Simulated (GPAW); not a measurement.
# Ballistic transport through BN in line between two Zr chains, cheap and dear, part 2 of 2

How well does BN in line between two Zr chains conduct at low bias, and how far do basis and functional move the answer?

GPAW 26.7.0; GPAW LCAO, PAW setups; Landauer transmission from Green's functions with principal layers (ASE), zero bias.

So far, transmission at the Fermi level (one spin): step 2 (double-zeta polarised basis, PBE, GPAW) 1.50; step 3 (basis szp(dzp), PBE, GPAW) 1.53; step 4 (basis sz(dzp), PBE, GPAW) 1.57; step 5 (RPBE) 1.49.

**7. The levels side by side (continued)**

Table of transmission, zone mean, sum over the listed spins by energy, zero at the Fermi level:

| energy (eV) | dzp | szp | sz | dzp-RPBE |
| --- | --- | --- | --- | --- |
| -2.000 | 0.0294 | 0.0261 | 0.0266 | 0.0303 |
| -1.500 | 0.379 | 0.463 | 0.570 | 0.494 |
| -1.000 | 1.10 | 1.15 | 1.19 | 1.12 |
| -0.500 | 1.18 | 1.22 | 1.24 | 1.19 |
| 0.000 | 1.50 | 1.53 | 1.57 | 1.49 |
| 0.150 | 1.53 | 1.56 | 1.59 | 1.51 |
| 0.200 | 1.53 | 1.56 | 1.59 | 1.51 |
| 0.500 | 1.52 | 1.55 | 1.57 | 1.49 |
| 1.000 | 1.18 | 1.19 | 1.02 | 1.13 |
| 1.500 | 0.0567 | 0.0416 | 0.0388 | 0.0628 |
| 2.000 | 0.0508 | 0.0360 | 0.0330 | 0.0595 |

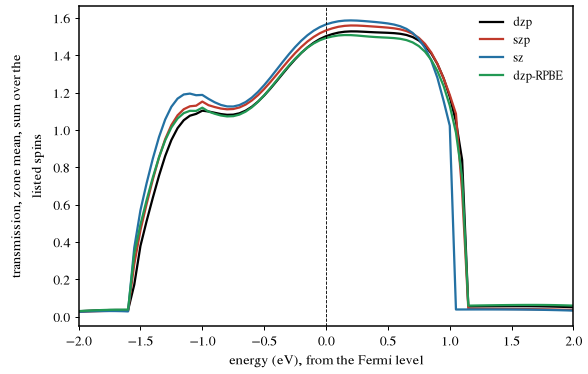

Transmission, zone mean, sum over the listed spins, plotted against energy.

**8. Another change of settings**

A last run, with other settings again.

This step: GPAW LCAO, PAW setups; Landauer transmission from Green's functions with principal layers (ASE), zero bias (GPAW 26.7.0).

Input file run.py:

```python
import json
import numpy as np
from ase import Atoms
from ase.transport.calculators import TransportCalculator
from gpaw import GPAW, FermiDirac
from gpaw.lcao.tools import get_lcao_hamiltonian
from scipy.linalg import eigh

# The junction with lead layers at both ends, along the third cell vector
device = Atoms(
    ['Zr', 'Zr', 'Zr', 'Zr', 'Zr', 'Zr', 'B', 'N', 'Zr', 'Zr', 'Zr', 'Zr', 'Zr', 'Zr'],
    positions=[
        [4.50000, 4.50000, 1.30000],
        [4.50000, 4.50000, 3.90000],
        [4.50000, 4.50000, 6.50000],
        [4.50000, 4.50000, 9.10000],
        [4.50000, 4.50000, 11.70000],
        [4.50000, 4.50000, 14.30000],
        [4.50000, 4.50000, 16.31110],
        [4.50000, 4.50000, 17.59110],
        [4.50000, 4.50000, 19.39720],
        [4.50000, 4.50000, 21.99720],
        [4.50000, 4.50000, 24.59720],
        [4.50000, 4.50000, 27.19720],
        [4.50000, 4.50000, 29.79720],
        [4.50000, 4.50000, 32.39720]],
    cell=[[9.0, 0.0, 0.0], [0.0, 9.0, 0.0], [0.0, 0.0, 33.6972]],
    pbc=True)

# One principal layer of the lead: the first 4 atoms of the device
lead = Atoms(
    ['Zr', 'Zr', 'Zr', 'Zr'],
    positions=[
        [4.50000, 4.50000, 1.30000],
        [4.50000, 4.50000, 3.90000],
        [4.50000, 4.50000, 6.50000],
        [4.50000, 4.50000, 9.10000]],
    cell=[[9.0, 0.0, 0.0], [0.0, 9.0, 0.0], [0.0, 0.0, 11.96]],
    pbc=True)

settings = dict(mode='lcao', basis='dzp', xc='PBE', h=0.18,
                occupations=FermiDirac(0.1), maxiter=75,
                mixer=dict(beta=0.1, nmaxold=8, weight=100.0),
                convergence=dict(density=0.0001))
energies = np.arange(-2, 2 + 1e-9, 0.05)
eta = 0.0001
n1, n2 = 1, 1
# k and -k transmit alike, so half of the mesh across the current serves
mesh = [(i, j) for i in range(n1) for j in range(n2) if (i, j) <= (-i % n1, -j % n2)]
weights = np.array([1 if (i, j) == (-i % n1, -j % n2) else 2 for i, j in mesh]) / (n1 * n2)

# [... helper functions left out ...]
fermi_lead = ground_state(lead, (1, 1, 11), 'lead.txt')
fermi_device = ground_state(device, (1, 1, 3), 'device.txt')
# [... loop over the mesh left out, but for ...]
        # Shift the lead onto the potential of the device's first layer
        shift = ((H[:, 0, 0] - H0[:, 0, 0]) / S0[0, 0]).real.mean()
# [...]
kT = 8.617333e-5 * 77
bias = [0.1, 0.2, 0.5, 1.0, 1.5, 2.0]
# [... integrals and printing left out ...]
```

Run with:

```sh
OMP_NUM_THREADS=1 OPENBLAS_NUM_THREADS=1 python run.py
```

Output:

```text
basis functions: device 374, principal layer 116
Fermi level: lead -1.9385 eV, device -1.8821 eV; lead shifted by 0.5855 eV
largest coupling past the next layer 2.81e-15 eV, largest misfit of the first layer 4.697 eV
  E-E_F (eV)   T (one spin)  [channel counts left out]
    -2.000    6.0193e-11
    -1.950    5.7734e-11
    -1.900    6.8235e-11
    -1.850    9.8957e-11
    -1.800    1.8060e-10
    -1.750    4.4367e-10
    -1.700    1.7158e-09
    -1.650    1.6296e-08
    -1.600    1.0981e-05
    -1.550    2.5802e-01
    -1.500    1.3499e-01
    -1.450    7.3427e-02
    -1.400    5.1717e-02
    -1.350    4.5686e-02
    -1.300    4.6505e-02
    -1.250    7.1546e-09
[...]
1.650   -4.9031e-10
     1.700   -7.7251e-10
     1.750    2.1340e-11
     1.800    3.5203e-02
     1.850    4.8540e-01
     1.900    4.7781e-01
     1.950    8.4090e-02
     2.000    9.5581e-03
conductance at 77 K: 4.1719e-07 G0 a cell; thermopower -298.5 uV/K
current from the zero-bias T(E) at 0.1 V: 0.00011487 uA
current from the zero-bias T(E) at 0.2 V: 0.029611 uA
current from the zero-bias T(E) at 0.5 V: 4.8757 uA
current from the zero-bias T(E) at 1.0 V: 18.564 uA
current from the zero-bias T(E) at 1.5 V: 18.606 uA
current from the zero-bias T(E) at 2.0 V: 18.65 uA
```

Elapsed: 4.8 min, on 1 thread of Arm Neoverse V1, shared host; peak memory 2 GiB.

The run finished. A setting was moved off its sound value on purpose, so it serves as a test and not as the result.

The fault put into the input: a lead period that doesn't match its atoms (period = 11.96).

Side by side:

| quantity | this run | sound run | difference |
| --- | --- | --- | --- |
| conductance (G₀) | 4.172e-7 | 1.5021 | -1.50 |
| largest coupling past the next principal layer (eV) | 2.809e-15 | 1.053e-5 | -1.1e-5 |
| largest misfit of the first principal layer (eV) | 4.6972 | 0.085456 | 4.61 |
| shift that aligns the lead (eV) | 0.58552 | 2.687e-4 | 0.585 |
| transmission at the Fermi level (one spin) | 2.008e-8 | 1.5025 | -1.50 |

One result that differs is the transmission at the Fermi level (one spin), 2.0e-8 against 1.50.

**9. Results**

```yaml
conductance: 1.50 G₀
transmission_at_the_fermi_level_mean_of_the_spins: 1.50
```

In the dzp basis the junction conducts 1.50 G₀ at 77 K, with T = 1.50 a spin at the Fermi level; the sz basis reaches that conductance within 10 %. At the Fermi level the three most open eigenchannels pass 0.73, 0.73 and 0.045. Measured against the first run (dzp), the nearest curve is that of dzp-RPBE (r.m.s. 0.039) and the farthest that of sz (0.16). Over the compared runs wall time goes from 134 s (sz) to 275 s (dzp), on a shared host. The geometry was built from estimated bond lengths and not relaxed, so the numbers describe this model structure. The run had no spin polarisation, so a magnetic state, which chains and small molecules with open shells often have, wasn't tested. An evenly spaced straight chain is an idealisation: free chains tend to dimerise, zigzag or, where a band edge lies near the Fermi level, turn magnetic. The currents use the zero-bias T(E) throughout, which holds only while the bias is small against the distance to the nearest feature. The thermopower isn't quoted: it samples T(E) farther from the Fermi level than the conductance does, and the energy grid wasn't tested for it.

[Logs are printed without paths, hosts, clocks, repeated set-up lines and the standing remarks that a program may print on its own settings, such as how far it seeks lower states.]

[Hosts, paths, dates, database ids (printed as entryN), source tags and the programs' standing remarks are cut or masked in the printed files.]
